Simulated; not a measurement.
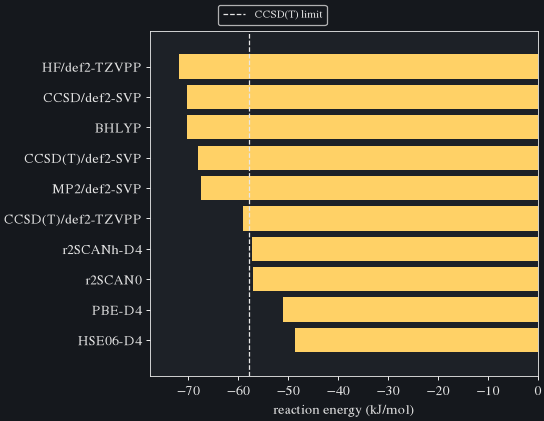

Electronic reaction energy of CH₅AlSSi ([SH][Al]1[CH2][SiH2]1) + HF (F) → CH₄AlFSi ([F][Al]1[CH2][SiH2]1) + H₂S (S) (SMILES in brackets) at several levels (functionals in def2-TZVPP unless a basis is named), isolated molecules at PBE0-D4 triple-zeta geometries, minima by their frequencies, no zero-point or thermal terms. The line is frozen-core CCSD(T) at the basis limit (MP2 extrapolated from triple and quadruple zeta, plus CCSD(T) less MP2 in a smaller set). No dispersion term is added to BHLYP and r2SCAN0. The distance of CCSD/def2-SVP, CCSD(T)/def2-SVP, MP2/def2-SVP and CCSD(T)/def2-TZVPP to the limit includes basis error.

> What range do the values span, the line included?

From −71.8 kJ/mol (HF/def2-TZVPP) to −48.5 kJ/mol (HSE06-D4).

> Give the values.

```csv
level,kJ/mol,less CCSD(T) limit
HF/def2-TZVPP,−71.8,−14.0
CCSD/def2-SVP,−70.3,−12.5
BHLYP,−70.2,−12.4
CCSD(T)/def2-SVP,−68.1,−10.3
MP2/def2-SVP,−67.4,−9.6
CCSD(T)/def2-TZVPP,−59.1,−1.3
r2SCANh-D4,−57.2,0.6
r2SCAN0,−57.0,0.8
PBE-D4,−50.9,6.9
HSE06-D4,−48.5,9.3
CCSD(T) limit,−57.8,0.0
```
